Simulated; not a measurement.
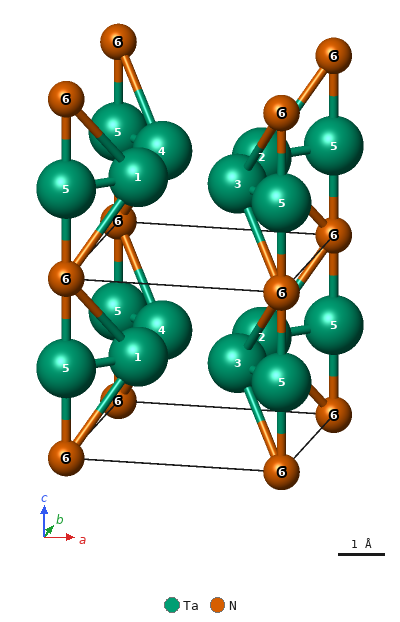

Fig. 1: The structure as given in the input (ball-and-stick view of the cell of the calculation, repeated 1 × 1 × 2, seen slightly off an axis; atoms are numbered from 1 in the order of the input). An atom can appear more than once, as a periodic image.

## Run report: Ta5N, geometry relaxation (part 1 of 3)

The run: geometry relaxation of Ta5N (P4/mmm, 6 atoms in the cell). Method and program: DFT PBE, scalar-relativistic, plane waves, PAW, no spin polarisation.

The structure was made by a generator, so it may or may not be a known phase. Figures and captions count atoms from 1; the log counts them from 0 in places.

**Log**
```
Engine: dft, x86_64-unknown-linux-gnu
Pseudopotentials: kind: paw
Pseudopotential: Ta, paw, valence charge 13, recommended cutoff 420 eV (normal), Ta.paw
Pseudopotential: N, paw, valence charge 5, recommended cutoff 420 eV (normal), N.paw
Functional definition: PBE
  parameter kappa = 0.804
  parameter beta = 0.06672455060314922
  exchange = pbe_x(kappa = kappa, mu = beta*pi^2/3)
  correlation = pbe_c(beta = beta)
Crystal: 6 atoms, lattice volume = 99.126 Å³
Basis set: ecut = 420 eV, 1945 PW (Γ), exchange–correlation on 72×72×60 points (8 copies of the dense FFT grid, shifted against one another)
Bands: 42, of which v1, the nominal top of the filled ones, is band 35 counted from 1 (34 counted from 0)
Symmetry: 16 space group operations
Space group: P4/mmm (ITA 123), of the structure as read, at distance tolerance 4.6e-5 Å
k-points: 18 of 64
Non-local potential: Ta, projectors of the file, l = 0: 3, l = 1: 2, l = 2: 2, l = 3: 1
Non-local potential: N, projectors of the file, l = 0: 2, l = 1: 2, l = 2: 1
PAW form: soft (Blöchl's): semilocal exchange-correlation on the pseudo side does not see the compensation charge
PAW one-centre angular grid: Ta, 590 points (default); XC on 64 Gauss nodes
PAW one-centre angular grid: N, 110 points (default); XC on 64 Gauss nodes
Initial density: superposition of atomic densities (neutral atoms: chi_scale 0, normalization atom), corrected by the library's trained network
Initial wavefunctions: pseudopotential atomic-orbital guess
Functional: x = pbe(κ = 0.804, μ = 0.2195149727645171), c = pbe(β = 0.06672455060314922)
SCF iter   1: F=—  HF=-50002.106258 eV  |F-HF|=—  |Δ(HF+E_count)|=         —  Δρ=4.03e-2  dr2=1.46e0  ethr=1.77e-3  ⟨swp⟩=7.1  Hψ=3305  notcnv=0
preconditioner: auto → LDOS  [metal: Δε(μ)=0.078 eV  Ē_g=6.012 eV  σ=0.100 eV  W_gap=0.40  n_scr=30 (ndim 8)  ℏωp=20.4 eV  f_vac=0.023  D(μ)=1.75/eV (n_scr^D=6)  β→1.0]
SCF iter   2: F=—  HF=-50001.993310 eV  |F-HF|=—  |Δ(HF+E_count)|=   1.13e-1  Δρ=2.65e-2  dr2=1.34e0  ethr=1.77e-3  ⟨swp⟩=3.0  Hψ=1743  notcnv=0  defer=21
preconditioner: auto → Kerker (q_TF=auto, 2.575 Å⁻¹)  [metal: Δε(μ)=0.010 eV  Ē_g=5.926 eV  σ=0.100 eV  W_gap=0.06  n_scr=30 (ndim 8)  ℏωp=20.4 eV  f_vac=0.010  D(μ)=4.12/eV (n_scr^D=30)  β→0.5]
SCF iter   3: F=—  HF=-50001.674083 eV  |F-HF|=—  |Δ(HF+E_count)|=   3.19e-1  Δρ=7.43e-3  dr2=3.45e-2  ethr=1.77e-3  ⟨swp⟩=2.7  Hψ=1194  notcnv=0  defer=20
SCF iter   4: F=—  HF=-50001.677184 eV  |F-HF|=—  |Δ(HF+E_count)|=   3.10e-3  Δρ=1.48e-3  dr2=3.86e-3  ethr=4.93e-5  ⟨swp⟩=2.1  Hψ=1094  notcnv=0  defer=18
SCF iter   5: F=—  HF=-50001.677393 eV  |F-HF|=—  |Δ(HF+E_count)|=   2.09e-4  Δρ=5.17e-4  dr2=5.07e-4  ethr=5.52e-6  ⟨swp⟩=2.1  Hψ=986  notcnv=0  defer=18
SCF iter   6: F=—  HF=-50001.677488 eV  |F-HF|=—  |Δ(HF+E_count)|=   9.50e-5  Δρ=2.00e-4  dr2=7.66e-5  ethr=7.24e-7  ⟨swp⟩=2.0  Hψ=931  notcnv=0  defer=18
SCF iter   7: F=—  HF=-50001.677556 eV  |F-HF|=—  |Δ(HF+E_count)|=   6.81e-5  Δρ=5.68e-5  dr2=4.05e-6  ethr=1.09e-7  ⟨swp⟩=2.0  Hψ=979  notcnv=0  defer=18
SCF iter   8: F=—  HF=-50001.677558 eV  |F-HF|=—  |Δ(HF+E_count)|=   1.45e-6  Δρ=1.31e-5  dr2=2.08e-7  ethr=5.79e-9  ⟨swp⟩=2.0  Hψ=1001  notcnv=0  defer=18
SCF iter   9: F=-50001.677558 eV  HF=-50001.677558 eV  |F-HF|=1.27e-9  |Δ(HF+E_count)|=   7.25e-8  Δρ=3.37e-6  dr2=1.66e-8  ethr=1.43e-10  ⟨swp⟩=10.7  Hψ=3052  notcnv=0
SCF 1 converged in 9 iterations: F = -50001.677558 eV  dr2 = 1.66e-8
  greatest PAW one-centre occupation: 1.000 electrons in one spin orbital (limit 2), on the Ta atom at site 4 (counted from 0), in its partial waves of l = 1
relax step   1: F+E_penalty+E_count = -50001.67755785 eV  Δ(F+E_penalty+E_count) = +0.000e0 eV  max|allowed force component| = 1.537e1 eV/Å  Δτ_max = 0.0000 Å  P = +156.825 GPa  Ω = 99.126 Å³  (9 SCF iters, dr2 threshold 1.00e-7 eV, accepted)
Crystal: 6 atoms, lattice volume = 109.326 Å³
Basis set: ecut = 420 eV, 2117 PW (Γ), exchange–correlation on 72×72×60 points (8 copies of the dense FFT grid, shifted against one another)
Initial density: handed on by an earlier stage of this run
Initial wavefunctions: those handed on with the density
SCF iter   1: F=—  HF=-50018.789831 eV  |F-HF|=—  |Δ(HF+E_count)|=         —  Δρ=5.28e-2  dr2=8.92e0  ethr=3.10e-3  ⟨swp⟩=7.8  Hψ=3343  notcnv=0
preconditioner: auto → LDOS  [metal: Δε(μ)=0.080 eV  Ē_g=5.124 eV  σ=0.100 eV  W_gap=0.43  n_scr=30 (ndim 8)  ℏωp=19.5 eV  f_vac=0.014  D(μ)=6.88/eV (n_scr^D=72)  β→1.0]
SCF iter   2: F=—  HF=-50017.338638 eV  |F-HF|=—  |Δ(HF+E_count)|=    1.45e0  Δρ=2.40e-2  dr2=4.19e-1  ethr=3.10e-3  ⟨swp⟩=3.9  Hψ=1797  notcnv=0  defer=20
preconditioner: auto → Kerker (q_TF=auto, 2.533 Å⁻¹)  [metal: Δε(μ)=0.062 eV  Ē_g=5.210 eV  σ=0.100 eV  W_gap=0.32  n_scr=30 (ndim 8)  ℏωp=19.5 eV  f_vac=0.009  D(μ)=3.69/eV (n_scr^D=30)  β→0.5]
SCF iter   3: F=—  HF=-50017.314400 eV  |F-HF|=—  |Δ(HF+E_count)|=   2.42e-2  Δρ=8.58e-3  dr2=5.83e-2  ethr=5.98e-4  ⟨swp⟩=2.7  Hψ=1189  notcnv=0  defer=22
SCF iter   4: F=—  HF=-50017.313385 eV  |F-HF|=—  |Δ(HF+E_count)|=   1.01e-3  Δρ=1.44e-3  dr2=3.67e-3  ethr=8.33e-5  ⟨swp⟩=2.1  Hψ=1069  notcnv=0  defer=22
SCF iter   5: F=—  HF=-50017.313206 eV  |F-HF|=—  |Δ(HF+E_count)|=   1.79e-4  Δρ=4.83e-4  dr2=5.78e-4  ethr=5.24e-6  ⟨swp⟩=2.3  Hψ=1098  notcnv=0  defer=22
SCF iter   6: F=—  HF=-50017.313242 eV  |F-HF|=—  |Δ(HF+E_count)|=   3.60e-5  Δρ=1.44e-4  dr2=3.98e-5  ethr=8.26e-7  ⟨swp⟩=2.0  Hψ=983  notcnv=0  defer=22
SCF iter   7: F=—  HF=-50017.313259 eV  |F-HF|=—  |Δ(HF+E_count)|=   1.66e-5  Δρ=4.13e-5  dr2=2.21e-6  ethr=5.68e-8  ⟨swp⟩=2.0  Hψ=962  notcnv=0  defer=22
SCF iter   8: F=-50017.313261 eV  HF=-50017.313261 eV  |F-HF|=1.12e-7  |Δ(HF+E_count)|=   2.48e-6  Δρ=1.04e-5  dr2=1.60e-7  ethr=8.57e-10  ⟨swp⟩=11.5  Hψ=3344  notcnv=0
SCF 2 converged in 8 iterations: F = -50017.313261 eV  dr2 = 1.60e-7
  greatest PAW one-centre occupation: 0.999 electrons in one spin orbital (limit 2), on the Ta atom at site 4 (counted from 0), in its partial waves of l = 0
relax step   2: F+E_penalty+E_count = -50017.31326143 eV  Δ(F+E_penalty+E_count) = -1.564e1 eV  max|allowed force component| = 1.386e0 eV/Å  Δτ_max = 0.1141 Å  P = +80.122 GPa  Ω = 109.326 Å³  energy of the carried Pulay correction = -1.339e-2 eV  (8 SCF iters, dr2 threshold 6.00e-7 eV, accepted)
Crystal: 6 atoms, lattice volume = 117.917 Å³
Basis set: ecut = 420 eV, 2337 PW (Γ), exchange–correlation on 72×72×60 points (8 copies of the dense FFT grid, shifted against one another)
iter 1 solved again at ethr=1.85e-3 eV; its pass at ethr=3.10e-3 eV (dr2=1.30e0 eV) is discarded
SCF iter   1: F=—  HF=-50024.027703 eV  |F-HF|=—  |Δ(HF+E_count)|=         —  Δρ=1.98e-2  dr2=1.29e0  ethr=1.85e-3  ⟨swp⟩=1.0  Hψ=4213  notcnv=0
preconditioner: auto → LDOS  [metal: Δε(μ)=0.032 eV  Ē_g=4.821 eV  σ=0.100 eV  W_gap=0.17  n_scr=30 (ndim 8)  ℏωp=18.7 eV  f_vac=0.011  D(μ)=5.27/eV (n_scr^D=46)  β→1.0]
SCF iter   2: F=—  HF=-50023.770591 eV  |F-HF|=—  |Δ(HF+E_count)|=   2.57e-1  Δρ=1.09e-2  dr2=1.01e-1  ethr=1.85e-3  ⟨swp⟩=3.0  Hψ=1302  notcnv=0  defer=1
preconditioner: auto → Kerker (q_TF=auto, 2.501 Å⁻¹)  [metal: Δε(μ)=0.017 eV  Ē_g=4.855 eV  σ=0.100 eV  W_gap=0.10  n_scr=30 (ndim 8)  ℏωp=18.7 eV  f_vac=0.004  D(μ)=4.50/eV (n_scr^D=38)  β→0.5]
SCF iter   3: F=—  HF=-50023.764708 eV  |F-HF|=—  |Δ(HF+E_count)|=   5.88e-3  Δρ=3.83e-3  dr2=1.70e-2  ethr=1.45e-4  ⟨swp⟩=2.1  Hψ=1205  notcnv=0  defer=11
SCF iter   4: F=—  HF=-50023.764270 eV  |F-HF|=—  |Δ(HF+E_count)|=   4.38e-4  Δρ=1.28e-3  dr2=2.23e-3  ethr=2.43e-5  ⟨swp⟩=1.8  Hψ=817  notcnv=0  defer=11
SCF iter   5: F=—  HF=-50023.764304 eV  |F-HF|=—  |Δ(HF+E_count)|=   3.41e-5  Δρ=2.63e-4  dr2=1.44e-4  ethr=3.19e-6  ⟨swp⟩=2.3  Hψ=1044  notcnv=0  defer=11
SCF iter   6: F=—  HF=-50023.764334 eV  |F-HF|=—  |Δ(HF+E_count)|=   2.98e-5  Δρ=6.65e-5  dr2=8.04e-6  ethr=2.06e-7  ⟨swp⟩=2.0  Hψ=944  notcnv=0  defer=11
SCF iter   7: F=—  HF=-50023.764339 eV  |F-HF|=—  |Δ(HF+E_count)|=   5.38e-6  Δρ=2.02e-5  dr2=8.84e-7  ethr=1.15e-8  ⟨swp⟩=2.0  Hψ=996  notcnv=0  defer=12
SCF iter   8: F=-50023.764339 eV  HF=-50023.764339 eV  |F-HF|=2.10e-8  |Δ(HF+E_count)|=   3.75e-7  Δρ=5.76e-6  dr2=8.74e-8  ethr=8.57e-10  ⟨swp⟩=8.4  Hψ=2866  notcnv=0
SCF 3 converged in 8 iterations: F = -50023.764339 eV  dr2 = 8.74e-8
relax step   3: F+E_penalty+E_count = -50023.76433943 eV  Δ(F+E_penalty+E_count) = -6.451e0 eV  max|allowed force component| = 3.057e-1 eV/Å  Δτ_max = 0.0199 Å  P = +48.871 GPa  Ω = 117.917 Å³  energy of the carried Pulay correction = -2.370e-2 eV  (8 SCF iters, dr2 threshold 6.00e-7 eV, accepted)
Crystal: 6 atoms, lattice volume = 127.196 Å³
Basis set: ecut = 420 eV, 2481 PW (Γ), exchange–correlation on 72×72×60 points (8 copies of the dense FFT grid, shifted against one another)
iter 1 solved again at ethr=1.33e-3 eV; its pass at ethr=3.10e-3 eV (dr2=9.28e-1 eV) is discarded
SCF iter   1: F=—  HF=-50028.029760 eV  |F-HF|=—  |Δ(HF+E_count)|=         —  Δρ=1.75e-2  dr2=9.26e-1  ethr=1.33e-3  ⟨swp⟩=1.1  Hψ=4195  notcnv=0
preconditioner: auto → Kerker (q_TF=auto, 2.470 Å⁻¹)  [metal: Δε(μ)=0.012 eV  Ē_g=4.540 eV  σ=0.100 eV  W_gap=0.07  n_scr=30 (ndim 8)  ℏωp=18.0 eV  f_vac=0.009  D(μ)=6.64/eV (n_scr^D=62)]
SCF iter   2: F=—  HF=-50027.900652 eV  |F-HF|=—  |Δ(HF+E_count)|=   1.29e-1  Δρ=8.94e-3  dr2=2.80e-1  ethr=1.32e-3  ⟨swp⟩=1.6  Hψ=880  notcnv=0
SCF iter   3: F=—  HF=-50027.831850 eV  |F-HF|=—  |Δ(HF+E_count)|=   6.88e-2  Δρ=2.16e-3  dr2=1.83e-2  ethr=4.00e-4  ⟨swp⟩=2.0  Hψ=1180  notcnv=0  defer=4
SCF iter   4: F=—  HF=-50027.827811 eV  |F-HF|=—  |Δ(HF+E_count)|=   4.04e-3  Δρ=7.55e-4  dr2=1.09e-3  ethr=2.62e-5  ⟨swp⟩=2.0  Hψ=999  notcnv=0  defer=4
SCF iter   5: F=—  HF=-50027.828154 eV  |F-HF|=—  |Δ(HF+E_count)|=   3.43e-4  Δρ=1.81e-4  dr2=6.07e-5  ethr=1.56e-6  ⟨swp⟩=2.0  Hψ=984  notcnv=0  defer=4
SCF iter   6: F=—  HF=-50027.828156 eV  |F-HF|=—  |Δ(HF+E_count)|=   2.27e-6  Δρ=5.67e-5  dr2=7.89e-6  ethr=8.68e-8  ⟨swp⟩=2.0  Hψ=974  notcnv=0  defer=4
SCF iter   7: F=—  HF=-50027.828160 eV  |F-HF|=—  |Δ(HF+E_count)|=   3.60e-6  Δρ=1.89e-5  dr2=1.03e-6  ethr=1.13e-8  ⟨swp⟩=2.0  Hψ=978  notcnv=0  defer=5
SCF iter   8: F=-50027.828160 eV  HF=-50027.828160 eV  |F-HF|=1.10e-9  |Δ(HF+E_count)|=   1.42e-7  Δρ=5.35e-6  dr2=5.75e-8  ethr=8.57e-10  ⟨swp⟩=8.7  Hψ=3004  notcnv=0
SCF 4 converged in 8 iterations: F = -50027.828160 eV  dr2 = 5.75e-8
relax step   4: F+E_penalty+E_count = -50027.82815999 eV  Δ(F+E_penalty+E_count) = -4.064e0 eV  max|allowed force component| = 5.526e-4 eV/Å  Δτ_max = 0.0112 Å  P = +27.144 GPa  Ω = 127.196 Å³  energy of the carried Pulay correction = -3.397e-2 eV  (8 SCF iters, dr2 threshold 6.00e-7 eV, accepted)
Crystal: 6 atoms, lattice volume = 134.805 Å³
Basis set: ecut = 420 eV, 2617 PW (Γ), exchange–correlation on 72×72×60 points (8 copies of the dense FFT grid, shifted against one another)
iter 1 solved again at ethr=9.14e-4 eV; its pass at ethr=3.10e-3 eV (dr2=6.40e-1 eV) is discarded
SCF iter   1: F=—  HF=-50030.278499 eV  |F-HF|=—  |Δ(HF+E_count)|=         —  Δρ=1.53e-2  dr2=6.40e-1  ethr=9.14e-4  ⟨swp⟩=1.0  Hψ=4245  notcnv=0
preconditioner: auto → Kerker (q_TF=auto, 2.446 Å⁻¹)  [metal: Δε(μ)=0.010 eV  Ē_g=4.314 eV  σ=0.100 eV  W_gap=0.06  n_scr=38 (ndim 8)  ℏωp=17.5 eV  f_vac=0.003  D(μ)=8.27/eV (n_scr^D=72)]
SCF iter   2: F=—  HF=-50030.180804 eV  |F-HF|=—  |Δ(HF+E_count)|=   9.77e-2  Δρ=7.67e-3  dr2=1.95e-1  ethr=9.14e-4  ⟨swp⟩=1.9  Hψ=955  notcnv=0
SCF iter   3: F=—  HF=-50030.128320 eV  |F-HF|=—  |Δ(HF+E_count)|=   5.25e-2  Δρ=1.80e-3  dr2=1.32e-2  ethr=2.79e-4  ⟨swp⟩=2.0  Hψ=1025  notcnv=0  defer=1
SCF iter   4: F=—  HF=-50030.124948 eV  |F-HF|=—  |Δ(HF+E_count)|=   3.37e-3  Δρ=6.44e-4  dr2=8.41e-4  ethr=1.88e-5  ⟨swp⟩=2.1  Hψ=1064  notcnv=0  defer=2
SCF iter   5: F=—  HF=-50030.125083 eV  |F-HF|=—  |Δ(HF+E_count)|=   1.35e-4  Δρ=1.56e-4  dr2=4.80e-5  ethr=1.20e-6  ⟨swp⟩=2.0  Hψ=977  notcnv=0  defer=2
SCF iter   6: F=—  HF=-50030.124945 eV  |F-HF|=—  |Δ(HF+E_count)|=   1.38e-4  Δρ=4.72e-5  dr2=6.10e-6  ethr=6.85e-8  ⟨swp⟩=2.0  Hψ=976  notcnv=0  defer=2
SCF iter   7: F=-50030.124947 eV  HF=-50030.124947 eV  |F-HF|=5.41e-8  |Δ(HF+E_count)|=   2.76e-6  Δρ=1.41e-5  dr2=5.37e-7  ethr=8.57e-10  ⟨swp⟩=7.5  Hψ=3301  notcnv=0
SCF 5 converged in 7 iterations: F = -50030.124947 eV  dr2 = 5.37e-7
relax step   5: F+E_penalty+E_count = -50030.12494732 eV  Δ(F+E_penalty+E_count) = -2.297e0 eV  max|allowed force component| = 1.436e-1 eV/Å  Δτ_max = 0.0056 Å  P = +13.344 GPa  Ω = 134.805 Å³  energy of the carried Pulay correction = -4.179e-2 eV  (7 SCF iters, dr2 threshold 6.00e-7 eV, accepted)
Crystal: 6 atoms, lattice volume = 145.117 Å³
Basis set: ecut = 420 eV, 2849 PW (Γ), exchange–correlation on 72×72×60 points (8 copies of the dense FFT grid, shifted against one another)
iter 1 solved again at ethr=6.28e-4 eV; its pass at ethr=3.10e-3 eV (dr2=4.40e-1 eV) is discarded
SCF iter   1: F=—  HF=-50031.138239 eV  |F-HF|=—  |Δ(HF+E_count)|=         —  Δρ=1.22e-2  dr2=4.40e-1  ethr=6.28e-4  ⟨swp⟩=1.2  Hψ=4111  notcnv=0
preconditioner: auto → Kerker (q_TF=auto, 2.416 Å⁻¹)  [metal: Δε(μ)=0.057 eV  Ē_g=4.030 eV  σ=0.100 eV  W_gap=0.31  n_scr=38 (ndim 8)  ℏωp=16.9 eV  f_vac=0.005  D(μ)=7.76/eV (n_scr^D=70)]
SCF iter   2: F=—  HF=-50031.070330 eV  |F-HF|=—  |Δ(HF+E_count)|=   6.79e-2  Δρ=5.87e-3  dr2=1.23e-1  ethr=6.28e-4  ⟨swp⟩=2.1  Hψ=908  notcnv=0
SCF iter   3: F=—  HF=-50031.038717 eV  |F-HF|=—  |Δ(HF+E_count)|=   3.16e-2  Δρ=1.57e-3  dr2=1.00e-2  ethr=1.76e-4  ⟨swp⟩=1.9  Hψ=939  notcnv=0
SCF iter   4: F=—  HF=-50031.036525 eV  |F-HF|=—  |Δ(HF+E_count)|=   2.19e-3  Δρ=5.92e-4  dr2=8.52e-4  ethr=1.43e-5  ⟨swp⟩=2.1  Hψ=1057  notcnv=0  defer=2
SCF iter   5: F=—  HF=-50031.036658 eV  |F-HF|=—  |Δ(HF+E_count)|=   1.33e-4  Δρ=1.36e-4  dr2=4.41e-5  ethr=1.22e-6  ⟨swp⟩=2.0  Hψ=997  notcnv=0  defer=2
SCF iter   6: F=—  HF=-50031.036282 eV  |F-HF|=—  |Δ(HF+E_count)|=   3.75e-4  Δρ=4.31e-5  dr2=5.88e-6  ethr=6.30e-8  ⟨swp⟩=2.0  Hψ=988  notcnv=0  defer=2
SCF iter   7: F=-50031.036285 eV  HF=-50031.036285 eV  |F-HF|=5.88e-8  |Δ(HF+E_count)|=   2.37e-6  Δρ=1.32e-5  dr2=4.70e-7  ethr=8.57e-10  ⟨swp⟩=6.6  Hψ=3287  notcnv=0
SCF 6 converged in 7 iterations: F = -50031.036285 eV  dr2 = 4.70e-7
relax step   6: F+E_penalty+E_count = -50031.03628480 eV  Δ(F+E_penalty+E_count) = -9.113e-1 eV  max|allowed force component| = 1.039e-1 eV/Å  Δτ_max = 0.0112 Å  P = +2.503 GPa  Ω = 145.117 Å³  energy of the carried Pulay correction = -5.164e-2 eV  (7 SCF iters, dr2 threshold 6.00e-7 eV, accepted)
Crystal: 6 atoms, lattice volume = 148.015 Å³
Basis set: ecut = 420 eV, 2937 PW (Γ), exchange–correlation on 72×72×60 points (8 copies of the dense FFT grid, shifted against one another)
iter 1 solved again at ethr=3.51e-4 eV; its pass at ethr=3.10e-3 eV (dr2=2.46e-1 eV) is discarded
```

Time and hardware: the PBE cell relaxation behind this (6 atoms in its input) took 20 s (wall time) on one thread of AMD EPYC 9R45 (Zen 5), with a peak memory of 0.47 GiB. The command was `dft run input.yaml --threads 1 --pin off --max-ram 2560MiB --backend cpu --events-out ev --progress --plain --runs-dir out`. The host was shared with other jobs. The program was a development build.
